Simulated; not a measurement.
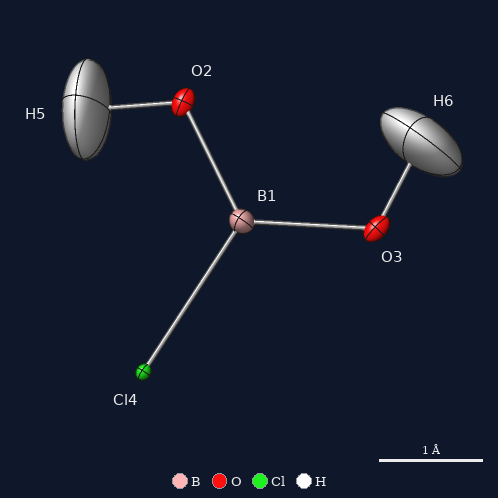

Displacement ellipsoids at the 50 % level, enlarged 2 times, from the internal vibrations of the free molecule (harmonic, no overall translation or rotation; no half-axis is drawn under 0.075 Å). Vibrations computed with RKS PBE0-D4/def2-TZVP. Temperature: 400 K.

Which atom moves most?

Answer. H5, with U_eq = 0.0235 Å².

Does H5 move more along its bond or across it?

Answer. Across it: the root-mean-square amplitude is 0.075 Å along the bond and up to 0.199 Å across, since bending and torsion are softer than stretching.

List U_eq and the three principal root-mean-square amplitudes for each kind of atom.

| atom | U_eq (Å²) | rms amplitudes (Å) |
| --- | --- | --- |
| B1 | 0.0021 | 0.039, 0.043, 0.053 |
| O2 | 0.0014 | 0.020, 0.036, 0.049 |
| O3 | 0.0014 | 0.018, 0.034, 0.051 |
| Cl4 | 0.00044 | 0.005, 0.022, 0.028 |
| H5 | 0.0235 | 0.072, 0.160, 0.199 |
| H6 | 0.0229 | 0.079, 0.150, 0.200 |

The PBE0-D4/def2-TZVP vibrational analysis behind this (6 atoms in its input) needed 58 s on 2 threads of Arm Neoverse V1. The command was `dft run in.yaml --threads 2 --pin off --events-out ev --progress --plain --max-ram 4352MiB`. The host was shared, so the time is rough. The program was a development build.
